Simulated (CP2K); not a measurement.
# Si2H3OF (SMILES F[Si]O[SiH3]) at PBE/TZV2P-MOLOPT-PBE-GTH (core potential)

Aim: the energy change on altering one bond length of Si2H3OF at PBE/TZV2P-MOLOPT-PBE-GTH (core potential), from 2 runs. 

Program for the calculation: CP2K 2026.2.

### Step 1. The structure to begin with

Si2H3OF: 7 atoms, total charge 0, spin state singlet. SMILES: `F[Si]O[SiH3]`. The shape is that of a PBE0-D4/def2-TZVP optimisation. This is one conformer, not always the lowest.

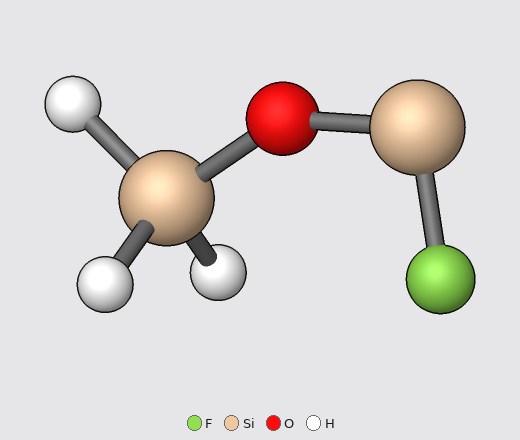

Viewed from a chosen angle; fluorine green, silicon light orange, oxygen red, hydrogen white.

### Step 2. A single-point energy at PBE/TZV2P-MOLOPT-PBE-GTH (core potential)

The input, qs.inp:

```
&GLOBAL
   PROJECT_NAME qs
   RUN_TYPE ENERGY
   PRINT_LEVEL MEDIUM
&END GLOBAL

&FORCE_EVAL
   METHOD QUICKSTEP
   &DFT
      BASIS_SET_FILE_NAME BASIS_MOLOPT_UZH
      POTENTIAL_FILE_NAME POTENTIAL_UZH
      &QS
         METHOD GPW
         EPS_DEFAULT 1.0E-10
      &END QS
      &MGRID
         CUTOFF 400
         REL_CUTOFF 50
         NGRIDS 4
      &END MGRID
      &POISSON
         PERIODIC NONE
         POISSON_SOLVER MULTIPOLE
      &END POISSON
      &SCF
         SCF_GUESS ATOMIC
         EPS_SCF 1.0E-06
         MAX_SCF 100
         ADDED_MOS 10
         &DIAGONALIZATION
            ALGORITHM STANDARD
         &END DIAGONALIZATION
         &MIXING
            METHOD BROYDEN_MIXING
            ALPHA 0.4
            NBUFFER 4
         &END MIXING
      &END SCF
      &XC
         &XC_FUNCTIONAL PBE
         &END XC_FUNCTIONAL
      &END XC
      &PRINT
         &MOMENTS
            PERIODIC F
            REFERENCE COM
            MAX_MOMENT 1
         &END MOMENTS
         &MO ON
            ENERGIES T
            OCCUPATION_NUMBERS T
            NDIGITS 6
            &EACH
               QS_SCF 0
            &END EACH
            ADD_LAST NUMERIC
         &END MO
         &HIRSHFELD OFF
         &END HIRSHFELD
      &END PRINT
   &END DFT
   &SUBSYS
      &CELL
         ABC 9.1 10.7 10.2
         PERIODIC NONE
      &END CELL
      &COORD
         F      0.639300    -1.829500     1.608700
         Si    -0.428700    -2.165500     0.441500
         O     -0.538300    -0.736500    -0.334600
         Si    -0.025600     0.837100    -0.406700
         H     -0.705100     1.480700    -1.555500
         H     -0.385700     1.537800     0.850000
         H      1.444000     0.875800    -0.603300
      &END COORD
      &TOPOLOGY
         &CENTER_COORDINATES
         &END CENTER_COORDINATES
      &END TOPOLOGY
      &KIND F
         BASIS_SET TZV2P-MOLOPT-PBE-GTH-q7
         POTENTIAL GTH-PBE-q7
      &END KIND
      &KIND Si
         BASIS_SET TZV2P-MOLOPT-PBE-GTH-q4
         POTENTIAL GTH-PBE-q4
      &END KIND
      &KIND O
         BASIS_SET TZV2P-MOLOPT-PBE-GTH-q6
         POTENTIAL GTH-PBE-q6
      &END KIND
      &KIND H
         BASIS_SET TZV2P-MOLOPT-PBE-GTH-q1
         POTENTIAL GTH-PBE-q1
      &END KIND
   &END SUBSYS
&END FORCE_EVAL
```

The run is started by

```console
$ OMP_NUM_THREADS=1 cp2k.psmp qs.inp > qs.out
```

Log:

```text
CP2K| version string:                                       CP2K version 2026.2
[...]
 GLOBAL| Method name                                                        CP2K
[...]
 GLOBAL| Run type                                                         ENERGY
[...]
 DFT| Spin restricted Kohn-Sham (RKS) calculation                            RKS
 DFT| Multiplicity                                                             1
[...]
 DFT| Charge                                                                   0
[...]
 FUNCTIONAL| PBE:
 QS| Method:                                                                 GPW
[...]
 QS| Density cutoff [a.u.]:                                                200.0
[...]
 QS| Relative density cutoff [a.u.]:                                        25.0
[...]
                             - Atoms:                                          7
[...]
                             - Spherical basis functions:                    158
[...]
 Number of electrons:                                                         24
[...]
     1 NoMix/Diag. 0.40E+00    2.0     0.71825367       -49.6213612962 -4.96E+01
[...]
    21 Broy./Diag. 0.40E+00    2.5     0.00000090       -49.9830228484 -1.90E-06
  *** SCF run converged in    21 steps ***
[...]
  Overlap energy of the core charge distribution:               0.00000004444759
  Self energy of the core charge distribution:               -130.63065101840976
  Core Hamiltonian energy:                                     35.99071354240035
  Hartree energy:                                              56.31375192425846
  Exchange-correlation energy:                                -11.65683734109677
  Total energy:                                               -49.98302284840014
[...]
                     Mulliken Population Analysis
 #  Atom  Element  Kind  Atomic population                           Net charge
       1     F        1          7.350972                             -0.350972
       2     Si       2          3.386360                              0.613640
       3     O        3          6.571777                             -0.571777
       4     Si       2          3.440202                              0.559798
       5     H        4          1.083292                             -0.083292
       6     H        4          1.083256                             -0.083256
       7     H        4          1.084142                             -0.084142
 # Total charge                             24.000000                 -0.000000
[...]
  Dipole moment [Debye]
    X= -0.2374221E+00 Y=  0.7860619E+00 Z= -0.6226850E+00  Total=      1.0305334
 ENERGY| Total FORCE_EVAL ( QS ) energy [hartree]            -49.983022848400140
[...]
```

It took 54 s on 1 thread of Arm Neoverse N1, shared host; peak memory 1.2 GiB.

### Step 3. The distorted shape at the same level

The input, mol.inp:

```
&GLOBAL
  PROJECT_NAME mol
  RUN_TYPE ENERGY
  PRINT_LEVEL MEDIUM
&END
&FORCE_EVAL
  METHOD QUICKSTEP
  &DFT
    BASIS_SET_FILE_NAME BASIS_MOLOPT_UZH
    POTENTIAL_FILE_NAME POTENTIAL_UZH
    &QS
      METHOD GPW
      EPS_DEFAULT 1.0E-10
    &END
    ! plane-wave cutoff in Ry
    &MGRID
      CUTOFF 400
      REL_CUTOFF 50
      NGRIDS 4
    &END
    ! no periodic images
    &POISSON
      PERIODIC NONE
      POISSON_SOLVER MULTIPOLE
    &END
    ! self-consistent field
    &SCF
      SCF_GUESS ATOMIC
      EPS_SCF 1.0E-06
      MAX_SCF 80
      ADDED_MOS 10
      &DIAGONALIZATION
        ALGORITHM STANDARD
      &END
      &MIXING
        METHOD PULAY_MIXING
        ALPHA 0.4
        NBUFFER 4
      &END
    &END
    &XC
      &XC_FUNCTIONAL PBE
      &END
    &END
    &PRINT
      &MOMENTS
        PERIODIC F
        REFERENCE COM
        MAX_MOMENT 1
      &END
      &MO ON
        ENERGIES T
        OCCUPATION_NUMBERS T
        NDIGITS 6
        &EACH
          QS_SCF 0
        &END
        ADD_LAST NUMERIC
      &END
      &HIRSHFELD OFF
      &END
    &END
  &END
  ! atoms, cell and kinds
  &SUBSYS
    ! box in angstrom
    &CELL
      ABC 9.1 10.7 10.7
      PERIODIC NONE
    &END
    &COORD
      SCALED T
      F    0.58833879   0.37405234   0.67513252
      Si   0.41229121   0.32694860   0.51150299
      O    0.40024725   0.46050000   0.43897028
      Si   0.45658791   0.60756542   0.43223196
      H    0.38191758   0.66771495   0.32486748
      H    0.41701648   0.67305140   0.54968056
      H    0.61808242   0.61118224   0.41385813
    &END
    &KIND F
      BASIS_SET TZV2P-MOLOPT-PBE-GTH-q7
      POTENTIAL GTH-PBE-q7
    &END
    &KIND Si
      BASIS_SET TZV2P-MOLOPT-PBE-GTH-q4
      POTENTIAL GTH-PBE-q4
    &END
    &KIND O
      BASIS_SET TZV2P-MOLOPT-PBE-GTH-q6
      POTENTIAL GTH-PBE-q6
    &END
    &KIND H
      BASIS_SET TZV2P-MOLOPT-PBE-GTH-q1
      POTENTIAL GTH-PBE-q1
    &END
  &END
&END
```

The run is started by

```console
$ OMP_NUM_THREADS=1 cp2k.psmp -i mol.inp > mol.out 2>&1
```

Log:

```text
CP2K| version string:                                       CP2K version 2026.2
[...]
 GLOBAL| Method name                                                        CP2K
[...]
 GLOBAL| Run type                                                         ENERGY
[...]
 DFT| Spin restricted Kohn-Sham (RKS) calculation                            RKS
 DFT| Multiplicity                                                             1
[...]
 DFT| Charge                                                                   0
[...]
 FUNCTIONAL| PBE:
 QS| Method:                                                                 GPW
[...]
 QS| Density cutoff [a.u.]:                                                200.0
[...]
 QS| Relative density cutoff [a.u.]:                                        25.0
[...]
                             - Atoms:                                          7
[...]
                             - Spherical basis functions:                    158
[...]
 Number of electrons:                                                         24
[...]
     1 NoMix/Diag. 0.40E+00    2.4     0.72180567       -49.4470713034 -4.94E+01
[...]
    22 Pulay/Diag. 0.40E+00    2.8     0.00000052       -49.8954289568 -2.26E-06
  *** SCF run converged in    22 steps ***
[...]
  Overlap energy of the core charge distribution:               0.00000004050106
  Self energy of the core charge distribution:               -130.63065101840976
  Core Hamiltonian energy:                                     35.55923069990063
  Hartree energy:                                              56.69437526035703
  Exchange-correlation energy:                                -11.51838393915538
  Total energy:                                               -49.89542895680643
[...]
                     Mulliken Population Analysis
 #  Atom  Element  Kind  Atomic population                           Net charge
       1     F        1          7.600103                             -0.600103
       2     Si       2          3.217904                              0.782096
       3     O        3          6.533763                             -0.533763
       4     Si       2          3.422850                              0.577150
       5     H        4          1.084626                             -0.084626
       6     H        4          1.070298                             -0.070298
       7     H        4          1.070457                             -0.070457
 # Total charge                             24.000000                  0.000000
[...]
  Dipole moment [Debye]
    X= -0.3016807E+01 Y=  0.3927568E+00 Z= -0.3838825E+01  Total=      4.8981589
 ENERGY| Total FORCE_EVAL ( QS ) energy [hartree]            -49.895428956806427
[...]
```

Wall time 63 s (1 thread of Arm Neoverse N1, shared host); peak memory 1.2 GiB.

### Step 4. What came out

Level: PBE/TZV2P-MOLOPT-PBE-GTH (core potential).

| quantity | value |
| --- | --- |
| first shape: total energy | -49.98302 Eh |
| first shape: dipole moment | 1.03 D |
| first shape: HOMO energy | -6.67 eV |
| first shape: LUMO energy | -2.56 eV |
| first shape: HOMO–LUMO gap | 4.11 eV |
| distorted shape: total energy | -49.89543 Eh |
| distorted shape: dipole moment | 4.90 D |
| distorted shape: HOMO energy | -6.35 eV |
| distorted shape: LUMO energy | -3.82 eV |
| distorted shape: HOMO–LUMO gap | 2.53 eV |
| energy change with the F1–Si2 bond stretched from 1.617 to 2.426 Å | 2.384 eV |

In words: With the F1–Si2 bond stretched from 1.617 to 2.426 Å the energy rises by 2.38 eV (230 kJ/mol). The first shape isn't relaxed at this level, so the change isn't measured from a minimum. A restricted reference can't describe the breaking bond well at this length.
